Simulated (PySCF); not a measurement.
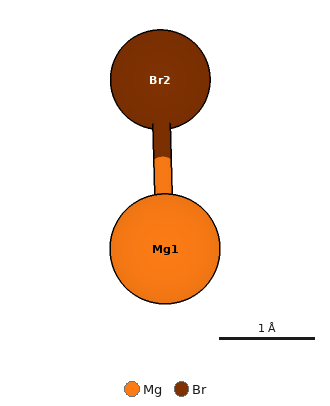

Figure 1. The structure (ball-and-stick view, seen at an oblique angle; atoms are numbered from 1 in the order of the input). Sticks mark near contacts.

## Single-point calculation, with input and output: MgBr

System: MgBr, multiplicity 2.
Method: UHF/3-21g, mp2 (PySCF 2.14.0).

Some settings of this run were made unusual or wrong on purpose.

### Input file
```python
from pyscf import gto, scf, mp

mol = gto.M(
    atom='Mg 0 0 0; Br 0 0 2.182',
    basis='3-21g',
    charge=0,
    spin=1,
    verbose=4,
)
mf = scf.UHF(mol)
mf.init_guess = 'random'
mf.kernel()
mp.MP2(mf).kernel()
mf.dip_moment()
print('orbital energies (hartree):', [e[max(0, n-3):n+3].round(4) for e, n in zip(mf.mo_energy, mol.nelec)])
```

Hardware: 1 CPU thread, shared host.

Command:
```bash
OMP_NUM_THREADS=1 python input.py
```

### What the program printed
```
PySCF version 2.14.0

[INPUT] verbose = 4
[INPUT] num. atoms = 2
[INPUT] num. electrons = 47
[INPUT] charge = 0
[INPUT] spin (= nelec alpha-beta = 2S) = 1
[INPUT] symmetry False subgroup None
[INPUT] Mole.unit = angstrom
[INPUT] Symbol           X                Y                Z      unit          X                Y                Z       unit  Magmom
[INPUT]  1 Mg     0.000000000000   0.000000000000   0.000000000000 AA    0.000000000000   0.000000000000   0.000000000000 Bohr   0.0
[INPUT]  2 Br     0.000000000000   0.000000000000   2.182000000000 AA    0.000000000000   0.000000000000   4.123382403801 Bohr   0.0

nuclear repulsion = 101.858124925023
number of shells = 17
number of NR pGTOs = 81
number of NR cGTOs = 35
basis = 3-21g
ecp = {}

******** <class 'pyscf.scf.uhf.UHF'> ********
method = UHF
initial guess = random
damping factor = 0
level_shift factor = 0
DIIS = <class 'pyscf.scf.diis.CDIIS'>
diis_start_cycle = 1
diis_space = 8
diis_damp = 0
SCF conv_tol = 1e-09
SCF conv_tol_grad = None
SCF max_cycles = 50
direct_scf = True
direct_scf_tol = 1e-13
number electrons alpha = 24  beta = 23
Set gradient conv threshold to 3.16228e-05
init E= -2755.80869239815
  alpha nocc = 24  HOMO = -0.166353725261841  LUMO = 0.0461091308922792
  beta  nocc = 23  HOMO = -0.450613691094334  LUMO = -0.166353725261841

WARN: HOMO -0.166353725261841 >= LUMO -0.166353725261841

cycle= 1 E= -2758.52960297781  delta_E= -2.72  |g|= 0.184  |ddm|= 1.03
  alpha nocc = 24  HOMO = -0.271388238903293  LUMO = 0.064821990453074
  beta  nocc = 23  HOMO = -0.34362803018875  LUMO = -0.0191404003296964
  HOMO = -0.271388238903  LUMO = -0.0191404003297  gap/eV = 6.86401
cycle= 2 E= -2758.56352392409  delta_E= -0.0339  |g|= 0.0576  |ddm|= 0.488
  alpha nocc = 24  HOMO = -0.274535252970365  LUMO = 0.0708188567991547
  beta  nocc = 23  HOMO = -0.394040276375445  LUMO = -0.00335216820602136
  HOMO = -0.27453525297  LUMO = -0.00335216820602  gap/eV = 7.37927
cycle= 3 E= -2758.56781426683  delta_E= -0.00429  |g|= 0.0195  |ddm|= 0.142
  alpha nocc = 24  HOMO = -0.280876065817654  LUMO = 0.0730210285961396
  beta  nocc = 23  HOMO = -0.395032024318805  LUMO = 0.00693104768040542
  HOMO = -0.280876065818  LUMO = 0.00693104768041  gap/eV = 7.83163
cycle= 4 E= -2758.5692546735  delta_E= -0.00144  |g|= 0.00485  |ddm|= 0.135
  alpha nocc = 24  HOMO = -0.280409264130282  LUMO = 0.0722483400131181
  beta  nocc = 23  HOMO = -0.395311282989095  LUMO = 0.00611669624421851
  HOMO = -0.28040926413  LUMO = 0.00611669624422  gap/eV = 7.79677
cycle= 5 E= -2758.56932987857  delta_E= -7.52e-05  |g|= 0.00173  |ddm|= 0.0273
  alpha nocc = 24  HOMO = -0.280835711990524  LUMO = 0.0723729750218104
  beta  nocc = 23  HOMO = -0.395420700124823  LUMO = 0.00638860041878009
  HOMO = -0.280835711991  LUMO = 0.00638860041878  gap/eV = 7.81577
cycle= 6 E= -2758.5693384257  delta_E= -8.55e-06  |g|= 0.000361  |ddm|= 0.00861
  alpha nocc = 24  HOMO = -0.280636209970504  LUMO = 0.0723990548910561
  beta  nocc = 23  HOMO = -0.395463715742026  LUMO = 0.00635042721887347
  HOMO = -0.280636209971  LUMO = 0.00635042721887  gap/eV = 7.80930
cycle= 7 E= -2758.56933880249  delta_E= -3.77e-07  |g|= 9.15e-05  |ddm|= 0.00176
  alpha nocc = 24  HOMO = -0.280691616204847  LUMO = 0.0724061886802757
  beta  nocc = 23  HOMO = -0.395484139968636  LUMO = 0.00636314737226606
  HOMO = -0.280691616205  LUMO = 0.00636314737227  gap/eV = 7.81116
cycle= 8 E= -2758.56933883426  delta_E= -3.18e-08  |g|= 2.4e-05  |ddm|= 0.000443
  alpha nocc = 24  HOMO = -0.280679500862194  LUMO = 0.0724067605578816
  beta  nocc = 23  HOMO = -0.39549179764712  LUMO = 0.00635883235729606
  HOMO = -0.280679500862  LUMO = 0.0063588323573  gap/eV = 7.81071
cycle= 9 E= -2758.56933883593  delta_E= -1.67e-09  |g|= 4.21e-06  |ddm|= 0.000125
  alpha nocc = 24  HOMO = -0.280682112714064  LUMO = 0.0724070480711449
  beta  nocc = 23  HOMO = -0.395492235447783  LUMO = 0.00636011273410619
  HOMO = -0.280682112714  LUMO = 0.00636011273411  gap/eV = 7.81082
cycle= 10 E= -2758.56933883597  delta_E= -3.41e-11  |g|= 8.32e-07  |ddm|= 2.13e-05
  alpha nocc = 24  HOMO = -0.280681880965154  LUMO = 0.0724070794164571
  beta  nocc = 23  HOMO = -0.395492332032359  LUMO = 0.00636016146336149
  HOMO = -0.280681880965  LUMO = 0.00636016146336  gap/eV = 7.81081
```

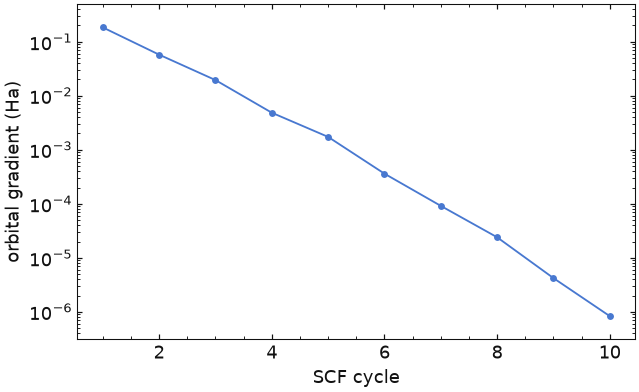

Figure 2. Convergence of the self-consistent field: orbital gradient against the SCF cycle. The residual falls at every step.

```
Extra cycle  E= -2758.56933883597  delta_E=    0  |g|= 3.71e-07  |ddm|= 2.63e-06
converged SCF energy = -2758.56933883597  <S^2> = 0.75196067  2S+1 = 2.0019597

******** <class 'pyscf.mp.ump2.UMP2'> ********
nocc = (np.int64(24), np.int64(23)), nmo = (35, 35)
E(UMP2) = -2758.61474233897  E_corr = -0.0454035030088285
E(SCS-UMP2) = -2758.61400379456  E_corr = -0.0446649585913879
E_corr(same-spin) = -0.0113298980990842
E_corr(oppo-spin) = -0.0340736049097443
Dipole moment(X, Y, Z, Debye): -0.00000,  0.00000, -3.13978
orbital energies (hartree): [array([-0.3952, -0.3952, -0.2807,  0.038 ,  0.038 ,  0.1034]), array([-0.4349, -0.3955, -0.3955,  0.0064,  0.0724,  0.0724])]
```

### What the run reported

| quantity | value |
| --- | --- |
| outcome | converged |
| SCF energy | −2758.569339 hartree |
| ⟨S²⟩ | 0.752 |
| dipole moment | 3.14 D |
| wall time | 1.1 s |

### Diagnosis

Some settings of this run were drawn to be unusual or wrong. It converged; results that depend on the unusual settings are not reference values.

Hardware: one thread of Arm Neoverse V1. The machine was shared with other jobs.
